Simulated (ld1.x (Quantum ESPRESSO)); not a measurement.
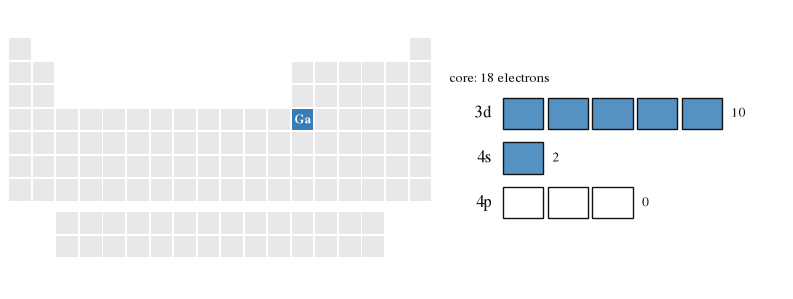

Fig. 1: Left, the place of gallium in the periodic table; right, the valence shells of the reference configuration: a box for each of the 2l + 1 orbitals, shaded by the share of the shell that is filled, with the electron count at the right.

**Ga: pseudopotential generation**

System: gallium (Ga, Z = 31), core [Ar], reference valence 3d10 4s2 4p0 (an ion of charge +1), valence charge 13.
Method: ultrasoft potential, PBE, scalar-relativistic, made with ld1.x (Quantum ESPRESSO) 7.5.

## Input
```
 &input
   title='Ga', zed=31., rel=1, dft='PBE', iswitch=3,
   config='[Ar] 3d10 4s2 4p0',
   nld=3, rlderiv=2.50, eminld=-4.0, emaxld=5.0, deld=0.02
 /
 &inputp
   pseudotype=3, tm=.true., lloc=-1, rcloc=0.95,
   nlcc=.false.,
   which_augfun='PSQ', rmatch_augfun_nc=.true.,
   file_pseudopw='Ga.UPF', file_wfcaegen='ae.wfc', file_wfcncgen='nc.wfc', file_beta='beta', file_chi='chi', file_wfcusgen='us.wfc'
 /
6
4S  1  0   2.00   0.00  1.25  1.50  0.0
4S  1  0   0.00   0.55  1.25  1.50  0.0
4P  2  1   0.00   0.00  2.05  2.30  0.0
4P  2  1   0.00  -0.25  2.05  2.30  0.0
3D  3  2  10.00   0.00  0.70  1.00  0.0
3D  3  2   0.00  -1.10  0.70  1.00  0.0
 &test
   configts(1)='3d10 4s2 4p0'
 /
```

Hardware: 1 CPU thread, shared host.

Command:
```bash
ld1.x < Ga.in > Ga.out
```

## Log
```
     Program LD1 v.7.5
     --------------------------- All-electron run ----------------------------

     Ga
     scalar relativistic calculation

     atomic number is 31.00
     dft =PBE   lsd =0 sic =0 latt =0  beta=0.20 tr2=1.0E-14
     Exchange-correlation= PBE
                           (   1   4   3   4   0   0   0)
     mesh =1205 r(mesh) = 101.09016 a.u. xmin = -7.00 dx = 0.01250
     1 Ry =  13.60569312 eV, c = 137.03599908

     n l     nl                  e(Ry)          e(Ha)          e(eV)
     1 0     1S 1( 2.00)      -752.5018      -376.2509    -10238.3081
     2 0     2S 1( 2.00)       -93.3869       -46.6935     -1270.5938
     2 1     2P 1( 6.00)       -81.3714       -40.6857     -1107.1147
     3 0     3S 1( 2.00)       -11.4956        -5.7478      -156.4063
     3 1     3P 1( 6.00)        -7.8749        -3.9375      -107.1435
     3 2     3D 1(10.00)        -2.0155        -1.0077       -27.4221
     4 0     4S 1( 2.00)        -1.2003        -0.6002       -16.3315
     4 1     4P 1( 0.00)        -0.6665        -0.3332        -9.0678

     final scf error:  8.6E-16 reached in  30 iterations

     Etot =   -3887.461073 Ry,   -1943.730537 Ha,  -52891.602393 eV

     Ekin =    3953.595456 Ry,    1976.797728 Ha,   53791.406505 eV
     Encl =   -9350.328861 Ry,   -4675.164431 Ha, -127217.705088 eV
     Eh   =    1659.851181 Ry,     829.925591 Ha,   22583.425801 eV
     Exc  =    -150.578849 Ry,     -75.289425 Ha,   -2048.729611 eV

     normalization and overlap integrals

     s(1S/1S) =  1.000000  <r> =   0.0486  <r2> =    0.0032  r(max) =   0.0319
     s(2S/2S) =  1.000000  <r> =   0.2178  <r2> =    0.0560  r(max) =   0.1833
     s(2P/2P) =  1.000000  <r> =   0.1907  <r2> =    0.0446  r(max) =   0.1464
     s(3S/3S) =  1.000000  <r> =   0.6519  <r2> =    0.4907  r(max) =   0.5647
     s(3P/3P) =  1.000000  <r> =   0.6792  <r2> =    0.5443  r(max) =   0.5647
     s(3D/3D) =  1.000000  <r> =   0.8075  <r2> =    0.8524  r(max) =   0.5305
     s(4S/4S) =  1.000000  <r> =   2.2170  <r2> =    5.6519  r(max) =   1.8515
     s(4P/4P) =  1.000000  <r> =   2.8611  <r2> =    9.5287  r(max) =   2.3187

     ------------------------ End of All-electron run ------------------------

     --------------------- Generating US pseudopotential ---------------------

      Generating local potential from pseudized AE potential:
      Matching radius rcloc =   0.9500

      Local pseudo, rcloc= 0.943 Estimated cut-off energy=    27.52 Ry
      Wfc-us  4S rcutus= 1.516  Estimated cut-off energy=    52.29 Ry
      Wfc-us  4S rcutus= 1.516  Estimated cut-off energy=    20.03 Ry
      Wfc-us  4P rcutus= 2.319  Estimated cut-off energy=    13.92 Ry
      Wfc-us  4P rcutus= 2.319  Estimated cut-off energy=    14.68 Ry
      Wfc-us  3D rcutus= 0.991  Estimated cut-off energy=   117.57 Ry
      Wfc-us  3D rcutus= 0.991  Estimated cut-off energy=   123.35 Ry

     Q pseudized with Bessel functions
     Expected ecutrho=     799.0881 due to l1=  2   l2=  2

       Warning: n=1, l=0 expected 0 nodes, found 1
       Setting wfc to zero for this iteration
       (This warning will only be printed once per wavefunction)

       Zero norm: self consistency problem; state:  2 (l=  0, j=0.0)

     ------------------- End of pseudopotential generation -------------------

     --------------------------- All-electron run ----------------------------

     Ga
     scalar relativistic calculation

     atomic number is 31.00
     dft =PBE   lsd =0 sic =0 latt =0  beta=0.20 tr2=1.0E-14
     Exchange-correlation= PBE
                           (   1   4   3   4   0   0   0)
     mesh =1205 r(mesh) = 101.09016 a.u. xmin = -7.00 dx = 0.01250
     1 Ry =  13.60569312 eV, c = 137.03599908

     n l     nl                  e(Ry)          e(Ha)          e(eV)
     1 0     1S 1( 2.00)      -752.5018      -376.2509    -10238.3081
     2 0     2S 1( 2.00)       -93.3869       -46.6935     -1270.5938
     2 1     2P 1( 6.00)       -81.3714       -40.6857     -1107.1147
     3 0     3S 1( 2.00)       -11.4956        -5.7478      -156.4063
     3 1     3P 1( 6.00)        -7.8749        -3.9375      -107.1435
     3 2     3D 1(10.00)        -2.0155        -1.0077       -27.4221
     4 0     4S 1( 2.00)        -1.2003        -0.6002       -16.3315
     4 1     4P 1( 0.00)        -0.6665        -0.3332        -9.0678

     final scf error:  8.6E-16 reached in  30 iterations

     Etot =   -3887.461073 Ry,   -1943.730537 Ha,  -52891.602393 eV

     Ekin =    3953.595456 Ry,    1976.797728 Ha,   53791.406505 eV
     Encl =   -9350.328861 Ry,   -4675.164431 Ha, -127217.705088 eV
     Eh   =    1659.851181 Ry,     829.925591 Ha,   22583.425801 eV
     Exc  =    -150.578849 Ry,     -75.289425 Ha,   -2048.729611 eV

     normalization and overlap integrals

     s(1S/1S) =  1.000000  <r> =   0.0486  <r2> =    0.0032  r(max) =   0.0319
     s(2S/2S) =  1.000000  <r> =   0.2178  <r2> =    0.0560  r(max) =   0.1833
     s(2P/2P) =  1.000000  <r> =   0.1907  <r2> =    0.0446  r(max) =   0.1464
     s(3S/3S) =  1.000000  <r> =   0.6519  <r2> =    0.4907  r(max) =   0.5647
     s(3P/3P) =  1.000000  <r> =   0.6792  <r2> =    0.5443  r(max) =   0.5647
     s(3D/3D) =  1.000000  <r> =   0.8075  <r2> =    0.8524  r(max) =   0.5305
     s(4S/4S) =  1.000000  <r> =   2.2170  <r2> =    5.6519  r(max) =   1.8515
     s(4P/4P) =  1.000000  <r> =   2.8611  <r2> =    9.5287  r(max) =   2.3187

     ------------------------ End of All-electron run ------------------------

     Computing logarithmic derivative in   2.51502
       Zero norm: self consistency problem; state:  2 (l=  0, j=0.0)
       Zero norm: self consistency problem; state:  2 (l=  0, j=0.0)
       Zero norm: self consistency problem; state:  2 (l=  0, j=0.0)

 %%%%%%%%%%%%%%%%%%%%%%%%%%%%%%%%%%%%%%%%%%%%%%%%%%%%%%%%%%%%%%%%%%%%%%%%%%%%%%
     Error in routine normalize (2):
     negative norm?
 %%%%%%%%%%%%%%%%%%%%%%%%%%%%%%%%%%%%%%%%%%%%%%%%%%%%%%%%%%%%%%%%%%%%%%%%%%%%%%

     stopping ...
```

## What the run reported

```
 quantity                value
  outcome  ended with an error
wall time               0.68 s
```

## Diagnosis

The generator stopped with the message “normalize: negative norm?”.
